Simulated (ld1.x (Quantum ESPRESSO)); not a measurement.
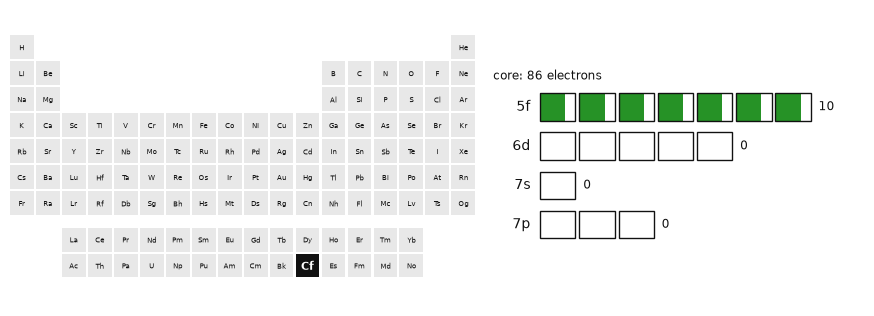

Figure 1. Left, the place of californium in the periodic table; right, the valence shells of the reference configuration: a box for each of the 2l + 1 orbitals, shaded by the share of the shell that is filled, with the electron count at the right.

## Cf: pseudopotential generation

- system: californium (Cf, Z = 98), core [Rn], reference valence 5f10 6d0 7s0 7p0 (an ion of charge +2), valence charge 12.
- method: ultrasoft potential, PBEsol, scalar-relativistic, made with ld1.x (Quantum ESPRESSO) 7.5

**Input**
```
 &input
   title='Cf', zed=98., rel=1, dft='PBESOL', iswitch=3,
   config='[Rn] 5f10 6d0 7s0 7p0',
   nld=4, rlderiv=3.70, eminld=-3.0, emaxld=5.0, deld=0.02
 /
 &inputp
   pseudotype=3, tm=.true., lloc=-1, rcloc=1.20,
   nlcc=.false.,
   which_augfun='PSQ', rmatch_augfun_nc=.true.,
   file_pseudopw='Cf.UPF', file_wfcaegen='ae.wfc', file_wfcncgen='nc.wfc', file_beta='beta', file_chi='chi', file_wfcusgen='us.wfc'
 /
8
7S  1  0   0.00   0.00  2.80  3.40  0.0
7S  1  0   0.00   1.10  2.80  3.40  0.0
7P  2  1   0.00   0.00  2.70  3.35  0.0
7P  2  1   0.00   2.70  2.70  3.35  0.0
6D  3  2   0.00   0.00  0.55  0.75  0.0
6D  3  2   0.00  -0.65  0.55  0.75  0.0
5F  4  3  10.00   0.00  0.90  1.20  0.0
5F  4  3   0.00   1.85  0.90  1.20  0.0
 &test
   configts(1)='5f10 6d0 7s0 7p0'
 /
```

Hardware: 1 CPU thread, shared host.

Launched with:
```bash
ld1.x < Cf.in > Cf.out
```

**Log**
```
     Program LD1 v.7.5
     --------------------------- All-electron run ----------------------------

     Cf
     scalar relativistic calculation

     atomic number is 98.00
     dft =PBESOL   lsd =0 sic =0 latt =0  beta=0.20 tr2=1.0E-14
     Exchange-correlation= PBESOL
                           (   1   4  10   8   0   0   0)
     mesh =1297 r(mesh) = 100.99111 a.u. xmin = -7.00 dx = 0.01250
     1 Ry =  13.60569312 eV, c = 137.03599908

     n l     nl                  e(Ry)          e(Ha)          e(eV)
     1 0     1S 1( 2.00)     -9981.6741     -4990.8370   -135807.5940
     2 0     2S 1( 2.00)     -1913.7210      -956.8605    -26037.5008
     2 1     2P 1( 6.00)     -1549.1548      -774.5774    -21077.3248
     3 0     3S 1( 2.00)      -493.4909      -246.7455     -6714.2862
     3 1     3P 1( 6.00)      -393.8999      -196.9499     -5359.2807
     4 0     4S 1( 2.00)      -130.9636       -65.4818     -1781.8510
     4 1     4P 1( 6.00)       -98.5602       -49.2801     -1340.9802
     3 2     3D 1(10.00)      -316.4828      -158.2414     -4305.9681
     5 0     5S 1( 2.00)       -30.6266       -15.3133      -416.6958
     5 1     5P 1( 6.00)       -20.3094       -10.1547      -276.3241
     4 2     4D 1(10.00)       -69.0946       -34.5473      -940.0803
     6 0     6S 1( 2.00)        -5.2013        -2.6007       -70.7677
     5 2     5D 1(10.00)       -10.3356        -5.1678      -140.6224
     4 3     4F 1(14.00)       -38.9076       -19.4538      -529.3651
     6 1     6P 1( 6.00)        -2.8305        -1.4153       -38.5112
     5 3     5F 1(10.00)        -1.3489        -0.6744       -18.3524
     6 2     6D 1( 0.00)        -0.9598        -0.4799       -13.0592
     7 0     7S 1( 0.00)        -1.1194        -0.5597       -15.2301
     7 1     7P 1( 0.00)        -0.7183        -0.3592        -9.7730

     final scf error:  8.5E-15 reached in  34 iterations

     Etot =  -65874.631179 Ry,  -32937.315590 Ha, -896270.016412 eV

     Ekin =   80007.630424 Ry,   40003.815212 Ha, 1088559.267050 eV
     Encl = -169026.828984 Ry,  -84513.414492 Ha,-2299727.164704 eV
     Eh   =   24189.236589 Ry,   12094.618294 Ha,  329111.329905 eV
     Exc  =   -1044.669208 Ry,    -522.334604 Ha,  -14213.448663 eV

     normalization and overlap integrals

     s(1S/1S) =  1.000000  <r> =   0.0124  <r2> =    0.0002  r(max) =   0.0072
     s(2S/2S) =  1.000000  <r> =   0.0519  <r2> =    0.0032  r(max) =   0.0435
     s(2P/2P) =  1.000000  <r> =   0.0494  <r2> =    0.0030  r(max) =   0.0379
     s(3S/3S) =  1.000000  <r> =   0.1342  <r2> =    0.0206  r(max) =   0.1243
     s(3P/3P) =  1.000000  <r> =   0.1401  <r2> =    0.0228  r(max) =   0.1291
     s(4S/4S) =  1.000000  <r> =   0.2887  <r2> =    0.0940  r(max) =   0.2767
     s(4P/4P) =  1.000000  <r> =   0.3141  <r2> =    0.1120  r(max) =   0.2982
     s(3D/3D) =  1.000000  <r> =   0.1278  <r2> =    0.0191  r(max) =   0.1057
     s(5S/5S) =  1.000000  <r> =   0.5886  <r2> =    0.3872  r(max) =   0.5641
     s(5P/5P) =  1.000000  <r> =   0.6671  <r2> =    0.4994  r(max) =   0.6313
     s(4D/4D) =  1.000000  <r> =   0.3248  <r2> =    0.1212  r(max) =   0.3020
     s(6S/6S) =  1.000000  <r> =   1.3006  <r2> =    1.8913  r(max) =   1.1794
     s(5D/5D) =  1.000000  <r> =   0.7734  <r2> =    0.6795  r(max) =   0.7065
     s(4F/4F) =  1.000000  <r> =   0.3157  <r2> =    0.1159  r(max) =   0.2567
     s(6P/6P) =  1.000000  <r> =   1.6442  <r2> =    3.0454  r(max) =   1.4406
     s(5F/5F) =  1.000000  <r> =   1.1808  <r2> =    1.7276  r(max) =   0.8737
     s(6D/6D) =  1.000000  <r> =   2.6672  <r2> =    8.2304  r(max) =   2.1491
     s(7S/7S) =  1.000000  <r> =   3.2914  <r2> =   12.0817  r(max) =   2.9374
     s(7P/7P) =  1.000000  <r> =   4.3438  <r2> =   21.0514  r(max) =   3.9159

     ------------------------ End of All-electron run ------------------------

     --------------------- Generating US pseudopotential ---------------------

      Generating local potential from pseudized AE potential:
      Matching radius rcloc =   1.2000

      Local pseudo, rcloc= 1.209 Estimated cut-off energy=    16.92 Ry
      Wfc-us  7S rcutus= 3.370  Estimated cut-off energy=     4.16 Ry
      Wfc-us  7S rcutus= 3.370  Estimated cut-off energy=     8.79 Ry
      Wfc-us  7P rcutus= 3.370  Estimated cut-off energy=     6.24 Ry
      Wfc-us  7P rcutus= 3.370  Estimated cut-off energy=    12.76 Ry
      Wfc-us  6D rcutus= 0.752  Estimated cut-off energy=   218.62 Ry
      Wfc-us  6D rcutus= 0.752  Estimated cut-off energy=   219.42 Ry
      Wfc-us  5F rcutus= 1.209  Estimated cut-off energy=   106.99 Ry
      Wfc-us  5F rcutus= 1.209  Estimated cut-off energy=   126.14 Ry

     Q pseudized with Bessel functions
     Expected ecutrho=    2052.1844 due to l1=  2   l2=  3

 %%%%%%%%%%%%%%%%%%%%%%%%%%%%%%%%%%%%%%%%%%%%%%%%%%%%%%%%%%%%%%%%%%%%%%%%%%%%%%
     Error in routine chargeps (1):
     negative rho
 %%%%%%%%%%%%%%%%%%%%%%%%%%%%%%%%%%%%%%%%%%%%%%%%%%%%%%%%%%%%%%%%%%%%%%%%%%%%%%

     stopping ...
```

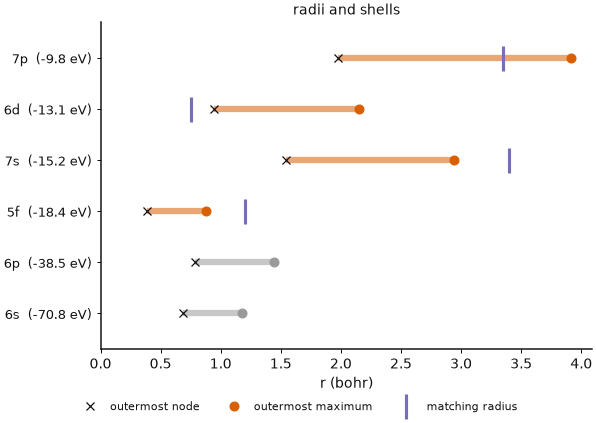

Figure 2. Outer shells of the all-electron reference atom: each bar runs from the outermost node (or the nucleus) to the outermost maximum of u(r); the tick is the radius chosen for the pseudo-wave. Shells without a tick have no pseudo-wave of their own. Levels, nodes and maxima are from ld1.x, scalar-relativistic.

- Radii against the shells: 5f: 1.20 bohr, outside the maximum; 7s: 3.40 bohr, outside the maximum; 6d: 0.75 bohr, inside the outermost node; 7p: 3.35 bohr, between node and maximum.

**Outcome**

```
quantity                value
 outcome  ended with an error
```

**What went wrong**

The generator stopped with the message “chargeps: negative rho”. In words: the spherical valence density built from the smooth waves and the augmentation charge turned negative at some radius. The 6d radius (0.750 bohr) lies inside the outermost all-electron node (0.943 bohr).

The calculation behind this lasted 0.23 s of wall time on one thread (processor not recorded).
